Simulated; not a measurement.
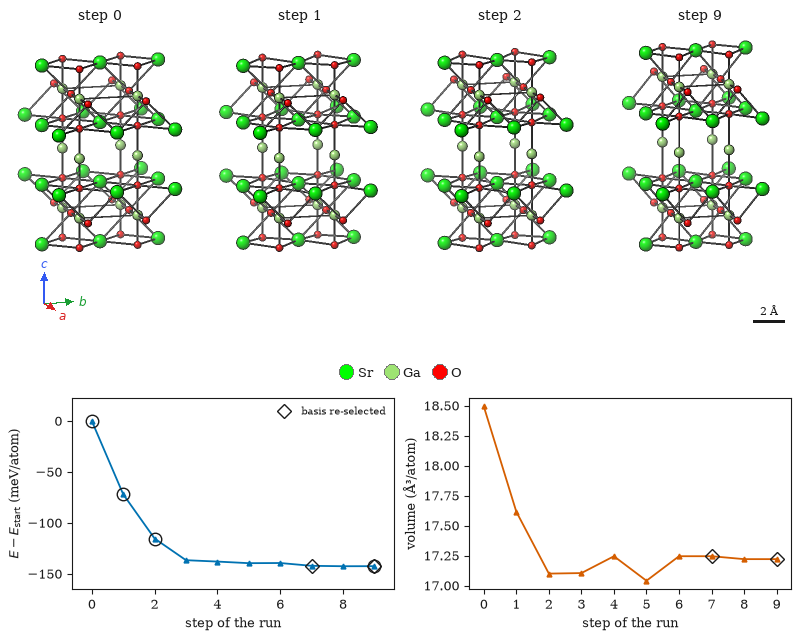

Frames of a relaxation of a crystal of Sr2Ga2O3 (a generated structure, set up in Pmmm) (coarse preliminary run), marked on the history of the run. A ball-and-stick model of the cell of the calculation, seen slightly off an axis.

Computed with DFT PBE, scalar-relativistic, plane waves, PAW. Set-up: plane-wave cutoff 420 eV; k-point mesh 4 × 4 × 2; occupations gaussian; smearing width 0.1 eV; no spin polarisation; cell and atoms relaxed; force threshold 0.04 eV/Å; at most 70 steps.

Q: What happens along the run?

A: After 7 accepted moves (9 points after the start) the energy has fallen by 142 meV per atom. Largest force component: 0.68 eV/Å at the start, 0.017 eV/Å at the end. The pressure goes from −2.78 to 0.04 GPa. The SCF was repeated twice at an unchanged geometry on a basis and grid sized afresh for the cell, which shifted the energy by 2.7 meV per atom at most. The largest moves relative to the cell, 0.21 Å, are those of O atoms. By element the largest moves are O 0.21 Å, Sr 0.17 Å. Ga stays in place. The drawn cell changes as follows: a 4.015 → 3.959 Å (−1.4 %), b 4.015 → 3.446 Å (−14.2 %), c 8.030 → 8.836 Å (+10.0 %); the volume changes by −6.9 %. Among the contacts that change: Sr–Sr 4.015 → 3.446 Å, Ga–O 2.008 → 2.422 Å, O–Sr 2.839 → 2.625 Å, O–Sr 2.839 → 2.669 Å. Bond angles that change, for instance: O–Sr–O 90.0° → 80.4°, Sr–O–Sr 90.0° → 80.4°, Sr–O–Sr 90.0° → 99.6°. The space group stays Pmmm (No. 47). Energy changes below include the shifts from bases selected anew. From step 0 to 1: Sr atoms move most (0.12 Å), volume −4.7 %, energy −71.9 meV per atom. From step 1 to 2: O atoms move most (0.03 Å), volume −2.9 %, energy −43.4 meV per atom. From step 2 to 9: O atoms move most (0.17 Å), volume +0.7 %, energy −27.1 meV per atom.

```
step  E − E(0), meV/atom  largest force component, eV/Å  pressure, GPa  volume, Å³/atom                      note
   0                0.00                         0.6761          -2.78           18.493                          
   1              -71.90                         0.4759          -0.37           17.616                          
   2             -115.33                         0.3645           0.74           17.100                          
   3             -136.58                         0.1863           0.05           17.104                          
   4             -137.94                         0.1245          -0.37           17.245                          
   5             -139.50                         0.0401           0.45           17.040                          
   6             -139.35                         0.0097          -0.31           17.245                          
   7             -142.09                         0.0092          -0.14           17.245  same geometry, new basis
   8             -142.50                         0.0174           0.05           17.221                          
   9             -142.45                         0.0174           0.04           17.221  same geometry, new basis
```

Limits of the set-up: the k-point mesh may be coarse for a cell with partly filled bands.

Time and hardware: the PBE cell relaxation behind this (7 atoms in its input) took 2.8 min (wall time) on one thread of AMD EPYC (Zen 3), with a peak memory of 0.44 GiB. The command was `dft run input.yaml --threads 1 --pin off --max-ram 2560MiB --backend cpu --events-out ev --progress --plain --runs-dir out`. The host was shared, and the program was a development build.
